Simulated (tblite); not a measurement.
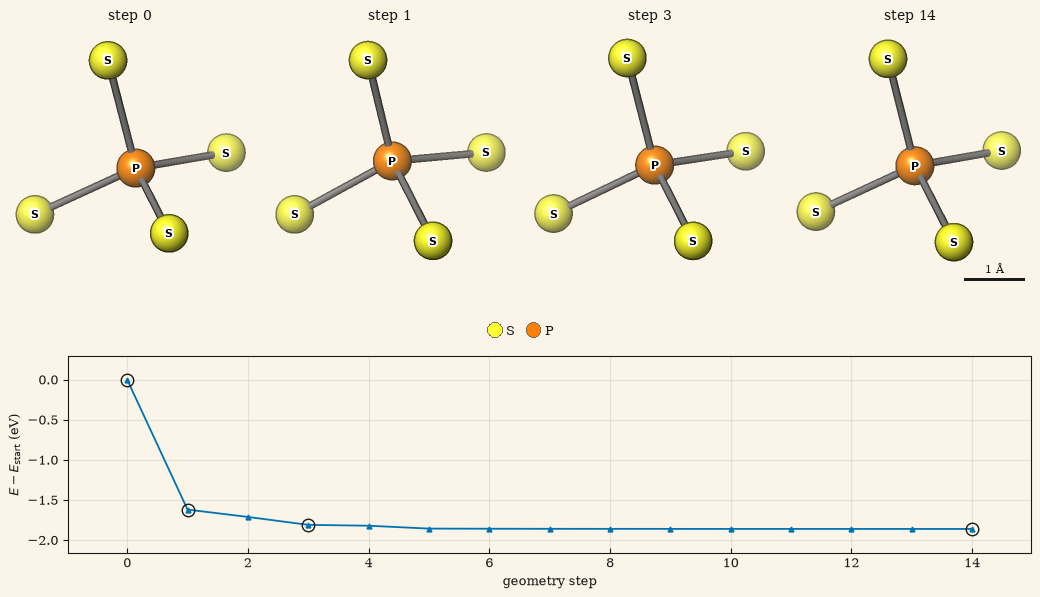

Frames of a relaxation of PS4 (charge −3), marked on the history of the run. Style: ball-and-stick. Shown at a tilt.

These are results of tblite, GFN2-xTB geometry optimisation, gas phase, not measurements. 

**What happens along the run?**

The atom that moves furthest after the best rigid fit is an S atom (0.28 Å). Largest moves by element: S 0.28 Å, P 0.06 Å. Some distances before and after: P–S 1.722 → 2.054 Å, P–S 2.082 → 2.054 Å, P–S 2.062 → 2.054 Å. Bond angles that change, for instance: S–P–S 112.8° → 109.4°, S–P–S 107.4° → 109.5°. The energy falls by 1.861 eV in 14 geometry steps. The run took 0.09 s on 1 thread of Arm Neoverse V1 (shared host). From step 0 to 1: an S atom moves most (0.20 Å), energy −1.619 eV. From step 1 to 3: the P atom moves most (0.11 Å), energy −0.190 eV. From step 3 to 14: S atoms move most (0.07 Å), energy −0.051 eV.
